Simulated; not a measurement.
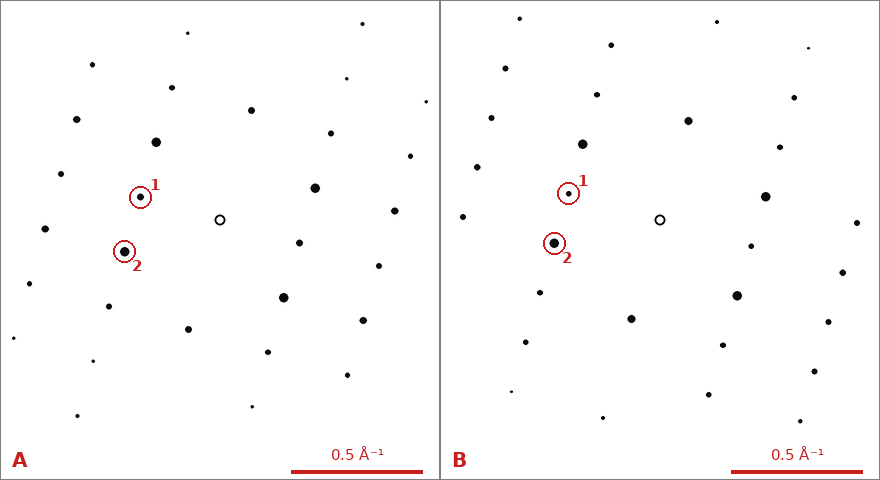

Kinematic electron diffraction patterns (300 kV, B = 0.5 Å², same scale) along [011] of the run's own cell, for the start and the end of one relaxation of Re2F with DFT PBE, scalar-relativistic, plane waves, PAW. k mesh 8×8×12. The start is a generated model structure, and the relaxation ends in the nearest stationary point of its symmetry, not necessarily the ground state. Spot 1 is 0 -1 1 and spot 2 is 1 -1 1 in both.

Start structure:

```
Re F
1.0
     5.06329    0.00000    0.00000
     0.00000    5.06329    0.00000
     0.00000    0.00000    3.26127
Re F
4 2
Cartesian
  1.5494 1.5494 0.0000
  0.9823 4.0810 1.6306
  3.5139 3.5139 0.0000
  4.0810 0.9823 1.6306
  0.0000 0.0000 0.0000
  2.5316 2.5316 1.6306
```

Q: Which pattern belongs to the start structure, and which to the relaxed one?

A: B is the start: its cell gives d(1) = 2.742 Å, d(2) = 2.411 Å and an angle of 28.4°. A is the relaxed structure, with d(1) = 3.153 Å (+15.0 %), d(2) = 2.598 Å (+7.8 %) and 34.5°.

Q: Name reflections whose intensity changes strongly on relaxation.

A: 0 1 -1 goes from 9.6 to 28 % of the strongest spot; 1 2 -2 goes from 15 to 31 % of the strongest spot; 2 0 0 goes from 61 to 30 % of the strongest spot.

Q: Summarise the relaxation behind the change.

A: The volume changed by +9.2 % to 15.22 Å³ an atom; with the mean shift removed, the atoms moved by up to 0.13 Å relative to the cell; the space group stayed P4_2/mnm (No. 136); the free energy fell by 580 meV an atom. Relaxed cell: a = 4.585 Å, b = 4.585 Å, c = 4.344 Å, α = 90.00°, β = 90.00°, γ = 90.00°.

Timing: the PBE cell relaxation behind this (6 atoms in its input) took 7.2 min of wall time on one thread of Arm Neoverse V1, with a peak memory of 0.56 GiB. Command: `dft run input.yaml --threads 1 --pin off --max-ram 2560MiB --backend cpu --events-out ev --progress --plain --runs-dir out`. The host was shared, and the program was a development build.
